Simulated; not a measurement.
# Run report: BSiN2H5, molecular dynamics (part 1 of 3)

- system: BSiN2H5
- method: RKS PBE-D4/6-31G

It belongs to a series of runs on one base structure; here: dynamics from the start.

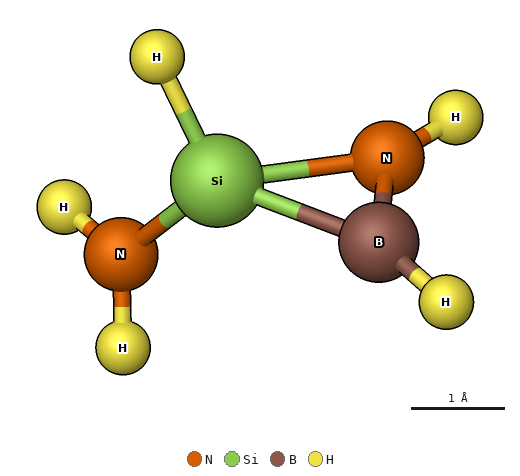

Fig. 1: The starting structure (ball-and-stick view, seen at a tilt).

Key numbers:

```json
{"quantity": "outcome", "value": "finished"}
{"quantity": "mean temperature over the second half", "value": "205 K"}
{"quantity": "trajectory", "value": "166 steps, 83 fs"}
{"quantity": "ensemble", "value": "nvt_nose_hoover"}
{"quantity": "temperature in the input", "value": "400.0 K"}
{"quantity": "time step", "value": "0.5 fs"}
{"quantity": "potential energy (last step)", "value": "−11604.6425 eV"}
{"quantity": "mean-field energy (last step)", "value": "−11604.4820 eV"}
{"quantity": "largest force (length of the vector) (last step)", "value": "1.912 eV/Å"}
{"quantity": "hardware", "value": "1 thread of AMD EPYC (Zen 3), 189 GiB of memory available, shared host"}
{"quantity": "wall time", "value": "10 min"}
{"quantity": "peak memory", "value": "0.1 GiB"}
```

So short a trajectory is not equilibrated. The temperature stays far from the 400 K of the thermostat over the second half: the run isn't equilibrated.

Input:
```yaml
crystal:
  periodic: [false, false, false]
  atoms:
    - { symbol: "N", position_ang: [-0.664271, 1.645418, 0.198856] }
    - { symbol: Si, position_ang: [0.234703, 0.180974, 0.591961] }
    - { symbol: B, position_ang: [-0.225422, -1.677635, 0.050961] }
    - { symbol: "N", position_ang: [0.701886, -1.036062, -0.768318] }
    - { symbol: H, position_ang: [-0.222423, 2.555815, 0.103357] }
    - { symbol: H, position_ang: [-1.656594, 1.631681, -0.017574] }
    - { symbol: H, position_ang: [1.478368, 0.63355, 1.321513] }
    - { symbol: H, position_ang: [-0.787019, -2.731289, 0.118282] }
    - { symbol: H, position_ang: [1.229271, -1.248752, -1.616239] }
basis:
  gaussian: { orbitals: "6-31G" }
hamiltonian:
  xc: pbe
  dispersion: d4
md:
  timestep: 0.5
  n_steps: 166
  ensemble: nvt_nose_hoover
  temperature: 400.0
  initial_velocities: maxwell_boltzmann
  seed: 320659
  nose_hoover: { tau: 300.0, chain_length: 1 }
scf:
  lower_state_search: "off"
```

Run as:
```bash
dft run input.yaml --threads 1 --pin off --max-ram 2048MiB --backend cpu --events-out ev --progress --plain --runs-dir out
```

Log:
```
Engine: dft, x86_64-unknown-linux-gnu
Functional definition: PBE
  parameter kappa = 0.804
  parameter beta = 0.06672455060314922
  exchange = pbe_x(kappa = kappa, mu = beta*pi^2/3)
  correlation = pbe_c(beta = beta)
these checks for a lower state are left out or cut short: stability, starts, cluster_reference, orbital_swaps, neighbouring_geometries, increment
731 factors; integrals over basis functions are off by at most 1.9e-4 eV
mean field evaluation 1: about -11591.1074 eV, gradient 8.0e1 eV
mean field evaluation 2: about -11537.2712 eV, gradient 1.5e2 eV
mean field evaluation 4: about -11603.7987 eV, gradient 1.7e1 eV
mean field evaluation 8: about -11604.6040 eV, gradient 7.6e-2 eV
mean field evaluation 16: about -11604.5964 eV, gradient 1.7e-6 eV
mean field -11604.59641663 eV, -426.4610524331 hartree, gradient 1.7e-6 eV, S^2 0.000000; 0 other end points of the search recorded, 0 dependent functions left out
the calculation of the forces begins
reference -11604.59644998 eV, -426.4610536587 hartree; 19, 19 occupied and 31, 31 virtual orbitals, 731 factors
md step     0: t =     0.00 fs  T =   400.0 K  F+E_penalty+E_count = -11604.75694137 eV  E_kin = 0.361928 eV  conserved = -11604.39501338 eV  (15 SCF iters)
these checks for a lower state are left out or cut short: stability, starts, cluster_reference, orbital_swaps, neighbouring_geometries, increment
731 factors; integrals over basis functions are off by at most 1.8e-4 eV
mean field -11604.58993546 eV, -426.4608142544 hartree, gradient 1.5e-6 eV, S^2 0.000000; 0 other end points of the search recorded, 0 dependent functions left out
the calculation of the forces begins
reference -11604.58996878 eV, -426.4608154792 hartree; 19, 19 occupied and 31, 31 virtual orbitals, 731 factors
md step     1: t =     0.50 fs  T =   392.9 K  F+E_penalty+E_count = -11604.75039555 eV  E_kin = 0.355507 eV  conserved = -11604.39488820 eV  (20 SCF iters, 3 dispersion substeps)
[... from here on the SCF iterations and repeated set-up lines of each step are left out, up to the last step ...]
md step     2: t =     1.00 fs  T =   373.8 K  F+E_penalty+E_count = -11604.73276586 eV  E_kin = 0.338228 eV  conserved = -11604.39453756 eV  (20 SCF iters, 3 dispersion substeps)
md step     3: t =     1.50 fs  T =   348.6 K  F+E_penalty+E_count = -11604.70949402 eV  E_kin = 0.315395 eV  conserved = -11604.39409929 eV  (19 SCF iters, 3 dispersion substeps)
md step     4: t =     2.00 fs  T =   324.4 K  F+E_penalty+E_count = -11604.68732489 eV  E_kin = 0.293554 eV  conserved = -11604.39377171 eV  (19 SCF iters, 3 dispersion substeps)
md step     5: t =     2.50 fs  T =   306.8 K  F+E_penalty+E_count = -11604.67129078 eV  E_kin = 0.277590 eV  conserved = -11604.39370170 eV  (20 SCF iters, 3 dispersion substeps)
md step     6: t =     3.00 fs  T =   296.9 K  F+E_penalty+E_count = -11604.66249418 eV  E_kin = 0.268602 eV  conserved = -11604.39389432 eV  (20 SCF iters, 3 dispersion substeps)
md step     7: t =     3.50 fs  T =   291.6 K  F+E_penalty+E_count = -11604.65801878 eV  E_kin = 0.263804 eV  conserved = -11604.39421801 eV  (20 SCF iters, 3 dispersion substeps)
md step     8: t =     4.00 fs  T =   285.6 K  F+E_penalty+E_count = -11604.65289341 eV  E_kin = 0.258400 eV  conserved = -11604.39449816 eV  (20 SCF iters, 3 dispersion substeps)
md step     9: t =     4.50 fs  T =   274.2 K  F+E_penalty+E_count = -11604.64275227 eV  E_kin = 0.248145 eV  conserved = -11604.39461406 eV  (20 SCF iters, 3 dispersion substeps)
md step    10: t =     5.00 fs  T =   255.5 K  F+E_penalty+E_count = -11604.62573015 eV  E_kin = 0.231201 eV  conserved = -11604.39453856 eV  (20 SCF iters, 3 dispersion substeps)
md step    11: t =     5.50 fs  T =   230.6 K  F+E_penalty+E_count = -11604.60294281 eV  E_kin = 0.208633 eV  conserved = -11604.39432172 eV  (19 SCF iters, 3 dispersion substeps)
md step    12: t =     6.00 fs  T =   203.0 K  F+E_penalty+E_count = -11604.57774317 eV  E_kin = 0.183704 eV  conserved = -11604.39405378 eV  (19 SCF iters, 3 dispersion substeps)
md step    13: t =     6.50 fs  T =   177.4 K  F+E_penalty+E_count = -11604.55431284 eV  E_kin = 0.160501 eV  conserved = -11604.39382984 eV  (18 SCF iters, 3 dispersion substeps)
md step    14: t =     7.00 fs  T =   157.4 K  F+E_penalty+E_count = -11604.53615436 eV  E_kin = 0.142452 eV  conserved = -11604.39372288 eV  (19 SCF iters, 3 dispersion substeps)
md step    15: t =     7.50 fs  T =   145.0 K  F+E_penalty+E_count = -11604.52493293 eV  E_kin = 0.131193 eV  conserved = -11604.39376429 eV  (19 SCF iters, 3 dispersion substeps)
md step    16: t =     8.00 fs  T =   139.3 K  F+E_penalty+E_count = -11604.51998503 eV  E_kin = 0.126078 eV  conserved = -11604.39393419 eV  (19 SCF iters, 3 dispersion substeps)
md step    17: t =     8.50 fs  T =   137.6 K  F+E_penalty+E_count = -11604.51864685 eV  E_kin = 0.124513 eV  conserved = -11604.39416518 eV  (19 SCF iters, 3 dispersion substeps)
md step    18: t =     9.00 fs  T =   136.0 K  F+E_penalty+E_count = -11604.51733686 eV  E_kin = 0.123012 eV  conserved = -11604.39436001 eV  (19 SCF iters, 3 dispersion substeps)
md step    19: t =     9.50 fs  T =   131.2 K  F+E_penalty+E_count = -11604.51308407 eV  E_kin = 0.118698 eV  conserved = -11604.39442668 eV  (19 SCF iters, 3 dispersion substeps)
md step    20: t =    10.00 fs  T =   122.3 K  F+E_penalty+E_count = -11604.50494312 eV  E_kin = 0.110665 eV  conserved = -11604.39432333 eV  (19 SCF iters, 3 dispersion substeps)
md step    21: t =    10.50 fs  T =   111.1 K  F+E_penalty+E_count = -11604.49459321 eV  E_kin = 0.100547 eV  conserved = -11604.39409597 eV  (19 SCF iters, 3 dispersion substeps)
md step    22: t =    11.00 fs  T =   101.4 K  F+E_penalty+E_count = -11604.48557281 eV  E_kin = 0.091752 eV  conserved = -11604.39387569 eV  (19 SCF iters, 3 dispersion substeps)
md step    23: t =    11.50 fs  T =    96.7 K  F+E_penalty+E_count = -11604.48126497 eV  E_kin = 0.087517 eV  conserved = -11604.39380738 eV  (19 SCF iters, 3 dispersion substeps)
md step    24: t =    12.00 fs  T =    98.2 K  F+E_penalty+E_count = -11604.48271662 eV  E_kin = 0.088833 eV  conserved = -11604.39394845 eV  (19 SCF iters, 3 dispersion substeps)
md step    25: t =    12.50 fs  T =   103.5 K  F+E_penalty+E_count = -11604.48778580 eV  E_kin = 0.093636 eV  conserved = -11604.39422022 eV  (19 SCF iters, 3 dispersion substeps)
md step    26: t =    13.00 fs  T =   108.2 K  F+E_penalty+E_count = -11604.49231680 eV  E_kin = 0.097932 eV  conserved = -11604.39446129 eV  (19 SCF iters, 3 dispersion substeps)
md step    27: t =    13.50 fs  T =   108.4 K  F+E_penalty+E_count = -11604.49257038 eV  E_kin = 0.098119 eV  conserved = -11604.39453490 eV  (19 SCF iters, 3 dispersion substeps)
md step    28: t =    14.00 fs  T =   102.8 K  F+E_penalty+E_count = -11604.48732720 eV  E_kin = 0.093014 eV  conserved = -11604.39440328 eV  (19 SCF iters, 3 dispersion substeps)
md step    29: t =    14.50 fs  T =    93.4 K  F+E_penalty+E_count = -11604.47852250 eV  E_kin = 0.084489 eV  conserved = -11604.39413036 eV  (19 SCF iters, 3 dispersion substeps)
md step    30: t =    15.00 fs  T =    84.6 K  F+E_penalty+E_count = -11604.47031431 eV  E_kin = 0.076583 eV  conserved = -11604.39383554 eV  (19 SCF iters, 3 dispersion substeps)
md step    31: t =    15.50 fs  T =    81.5 K  F+E_penalty+E_count = -11604.46725570 eV  E_kin = 0.073729 eV  conserved = -11604.39363684 eV  (19 SCF iters, 3 dispersion substeps)
md step    32: t =    16.00 fs  T =    87.3 K  F+E_penalty+E_count = -11604.47244699 eV  E_kin = 0.078956 eV  conserved = -11604.39360804 eV  (14 SCF iters, 3 dispersion substeps)
md step    33: t =    16.50 fs  T =   102.5 K  F+E_penalty+E_count = -11604.48635371 eV  E_kin = 0.092720 eV  conserved = -11604.39375888 eV  (14 SCF iters, 3 dispersion substeps)
md step    34: t =    17.00 fs  T =   124.6 K  F+E_penalty+E_count = -11604.50662309 eV  E_kin = 0.112721 eV  conserved = -11604.39403850 eV  (19 SCF iters, 3 dispersion substeps)
md step    35: t =    17.50 fs  T =   148.8 K  F+E_penalty+E_count = -11604.52886901 eV  E_kin = 0.134663 eV  conserved = -11604.39435452 eV  (20 SCF iters, 3 dispersion substeps)
md step    36: t =    18.00 fs  T =   169.9 K  F+E_penalty+E_count = -11604.54813029 eV  E_kin = 0.153695 eV  conserved = -11604.39459980 eV  (19 SCF iters, 3 dispersion substeps)
md step    37: t =    18.50 fs  T =   183.5 K  F+E_penalty+E_count = -11604.56056865 eV  E_kin = 0.166068 eV  conserved = -11604.39468229 eV  (20 SCF iters, 3 dispersion substeps)
md step    38: t =    19.00 fs  T =   188.5 K  F+E_penalty+E_count = -11604.56490851 eV  E_kin = 0.170550 eV  conserved = -11604.39455955 eV  (20 SCF iters, 3 dispersion substeps)
md step    39: t =    19.50 fs  T =   186.8 K  F+E_penalty+E_count = -11604.56306677 eV  E_kin = 0.169017 eV  conserved = -11604.39427079 eV  (20 SCF iters, 3 dispersion substeps)
md step    40: t =    20.00 fs  T =   183.2 K  F+E_penalty+E_count = -11604.55949805 eV  E_kin = 0.165797 eV  conserved = -11604.39394200 eV  (20 SCF iters, 3 dispersion substeps)
md step    41: t =    20.50 fs  T =   183.2 K  F+E_penalty+E_count = -11604.55923635 eV  E_kin = 0.165762 eV  conserved = -11604.39373499 eV  (20 SCF iters, 3 dispersion substeps)
md step    42: t =    21.00 fs  T =   190.1 K  F+E_penalty+E_count = -11604.56544441 eV  E_kin = 0.171974 eV  conserved = -11604.39375273 eV  (20 SCF iters, 3 dispersion substeps)
md step    43: t =    21.50 fs  T =   203.6 K  F+E_penalty+E_count = -11604.57786612 eV  E_kin = 0.184198 eV  conserved = -11604.39397338 eV  (20 SCF iters, 3 dispersion substeps)
md step    44: t =    22.00 fs  T =   220.2 K  F+E_penalty+E_count = -11604.59314727 eV  E_kin = 0.199207 eV  conserved = -11604.39427028 eV  (20 SCF iters, 3 dispersion substeps)
md step    45: t =    22.50 fs  T =   235.0 K  F+E_penalty+E_count = -11604.60673431 eV  E_kin = 0.212593 eV  conserved = -11604.39449894 eV  (20 SCF iters, 3 dispersion substeps)
md step    46: t =    23.00 fs  T =   244.1 K  F+E_penalty+E_count = -11604.61508080 eV  E_kin = 0.220892 eV  conserved = -11604.39457530 eV  (20 SCF iters, 3 dispersion substeps)
md step    47: t =    23.50 fs  T =   246.3 K  F+E_penalty+E_count = -11604.61697310 eV  E_kin = 0.222890 eV  conserved = -11604.39450080 eV  (20 SCF iters, 3 dispersion substeps)
md step    48: t =    24.00 fs  T =   242.8 K  F+E_penalty+E_count = -11604.61356879 eV  E_kin = 0.219682 eV  conserved = -11604.39433517 eV  (20 SCF iters, 3 dispersion substeps)
md step    49: t =    24.50 fs  T =   236.3 K  F+E_penalty+E_count = -11604.60748678 eV  E_kin = 0.213807 eV  conserved = -11604.39415887 eV  (20 SCF iters, 3 dispersion substeps)
md step    50: t =    25.00 fs  T =   229.9 K  F+E_penalty+E_count = -11604.60155603 eV  E_kin = 0.208029 eV  conserved = -11604.39403656 eV  (20 SCF iters, 3 dispersion substeps)
md step    51: t =    25.50 fs  T =   225.8 K  F+E_penalty+E_count = -11604.59777741 eV  E_kin = 0.204318 eV  conserved = -11604.39399965 eV  (20 SCF iters, 3 dispersion substeps)
md step    52: t =    26.00 fs  T =   224.7 K  F+E_penalty+E_count = -11604.59680045 eV  E_kin = 0.203326 eV  conserved = -11604.39404476 eV  (20 SCF iters, 3 dispersion substeps)
md step    53: t =    26.50 fs  T =   225.9 K  F+E_penalty+E_count = -11604.59795842 eV  E_kin = 0.204417 eV  conserved = -11604.39414303 eV  (20 SCF iters, 3 dispersion substeps)
md step    54: t =    27.00 fs  T =   227.8 K  F+E_penalty+E_count = -11604.59973087 eV  E_kin = 0.206113 eV  conserved = -11604.39425086 eV  (20 SCF iters, 3 dispersion substeps)
md step    55: t =    27.50 fs  T =   228.6 K  F+E_penalty+E_count = -11604.60046226 eV  E_kin = 0.206810 eV  conserved = -11604.39431772 eV  (20 SCF iters, 3 dispersion substeps)
md step    56: t =    28.00 fs  T =   227.2 K  F+E_penalty+E_count = -11604.59917927 eV  E_kin = 0.205578 eV  conserved = -11604.39429912 eV  (20 SCF iters, 3 dispersion substeps)
md step    57: t =    28.50 fs  T =   224.2 K  F+E_penalty+E_count = -11604.59627029 eV  E_kin = 0.202819 eV  conserved = -11604.39418253 eV  (20 SCF iters, 3 dispersion substeps)
md step    58: t =    29.00 fs  T =   221.4 K  F+E_penalty+E_count = -11604.59362197 eV  E_kin = 0.200370 eV  conserved = -11604.39401597 eV  (20 SCF iters, 3 dispersion substeps)
md step    59: t =    29.50 fs  T =   221.8 K  F+E_penalty+E_count = -11604.59382241 eV  E_kin = 0.200717 eV  conserved = -11604.39390279 eV  (20 SCF iters, 3 dispersion substeps)
md step    60: t =    30.00 fs  T =   227.1 K  F+E_penalty+E_count = -11604.59856540 eV  E_kin = 0.205456 eV  conserved = -11604.39394149 eV  (20 SCF iters, 3 dispersion substeps)
md step    61: t =    30.50 fs  T =   236.4 K  F+E_penalty+E_count = -11604.60718367 eV  E_kin = 0.213905 eV  conserved = -11604.39414581 eV  (20 SCF iters, 3 dispersion substeps)
md step    62: t =    31.00 fs  T =   246.4 K  F+E_penalty+E_count = -11604.61646978 eV  E_kin = 0.222953 eV  conserved = -11604.39442184 eV  (20 SCF iters, 3 dispersion substeps)
md step    63: t =    31.50 fs  T =   252.5 K  F+E_penalty+E_count = -11604.62210539 eV  E_kin = 0.228423 eV  conserved = -11604.39462790 eV  (20 SCF iters, 3 dispersion substeps)
md step    64: t =    32.00 fs  T =   251.0 K  F+E_penalty+E_count = -11604.62082599 eV  E_kin = 0.227150 eV  conserved = -11604.39466150 eV  (20 SCF iters, 3 dispersion substeps)
md step    65: t =    32.50 fs  T =   241.5 K  F+E_penalty+E_count = -11604.61202366 eV  E_kin = 0.218542 eV  conserved = -11604.39450689 eV  (20 SCF iters, 3 dispersion substeps)
md step    66: t =    33.00 fs  T =   226.4 K  F+E_penalty+E_count = -11604.59803035 eV  E_kin = 0.204865 eV  conserved = -11604.39422901 eV  (20 SCF iters, 3 dispersion substeps)
md step    67: t =    33.50 fs  T =   210.3 K  F+E_penalty+E_count = -11604.58313865 eV  E_kin = 0.190304 eV  conserved = -11604.39393500 eV  (20 SCF iters, 3 dispersion substeps)
md step    68: t =    34.00 fs  T =   198.2 K  F+E_penalty+E_count = -11604.57193381 eV  E_kin = 0.179339 eV  conserved = -11604.39373000 eV  (20 SCF iters, 3 dispersion substeps)
md step    69: t =    34.50 fs  T =   193.5 K  F+E_penalty+E_count = -11604.56763257 eV  E_kin = 0.175119 eV  conserved = -11604.39368233 eV  (20 SCF iters, 3 dispersion substeps)
md step    70: t =    35.00 fs  T =   197.2 K  F+E_penalty+E_count = -11604.57099208 eV  E_kin = 0.178389 eV  conserved = -11604.39380549 eV  (20 SCF iters, 3 dispersion substeps)
```
